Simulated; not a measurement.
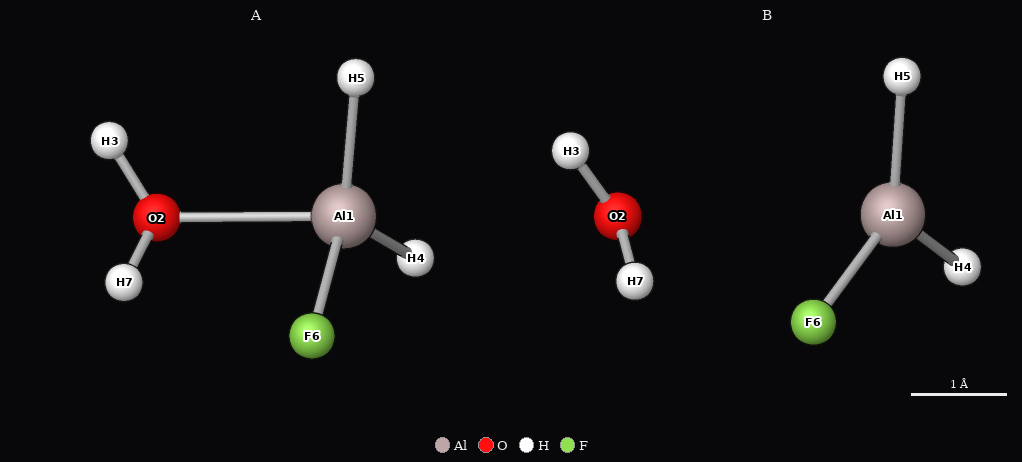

Two geometries of AlH4OF, drawn at one scale. One is the start of a relaxation, the other its converged end. The picture is a ball-and-stick view, seen at a tilt.

These are results of RKS PBE0-D4/def2-SVPD, not measurements. (no spin polarisation; force threshold 0.03 eV/Å; at most 50 steps)

**Which one is relaxed?**

Structure A is the relaxed one. The run was meant to prepare an end point of a later path (reaction) calculation, from a guessed geometry; whether the relaxed structure still is that end point isn't judged here. The energy falls by 14.3 kcal/mol in 8 geometry steps. The largest force component goes from 0.85 to 0.02 eV/Å. The atom that moves furthest after the best rigid fit is H3 (0.56 Å). By element the largest moves are H 0.56 Å, O 0.54 Å, Al 0.40 Å, F 0.22 Å. Among the contacts that change: Al1–O2 2.963 → 2.021 Å, Al1–F6 1.695 → 1.715 Å, O2–H7 0.985 → 0.970 Å, Al1–H5 1.578 → 1.592 Å. New bonds form, among them: Al1–O2 (2.96 → 2.02 Å). Bond angles that change, for instance: H4–Al1–H5 127.3° → 123.1°, H3–O2–H7 105.2° → 108.1°.

Cost: the PBE0-D4/def2-SVPD relaxation behind this (7 atoms in its input) needed 18 s of wall time on 2 threads of Arm Neoverse V1, with a peak memory of 0.17 GiB. The host was shared, so the time is rough. The program was a development build.
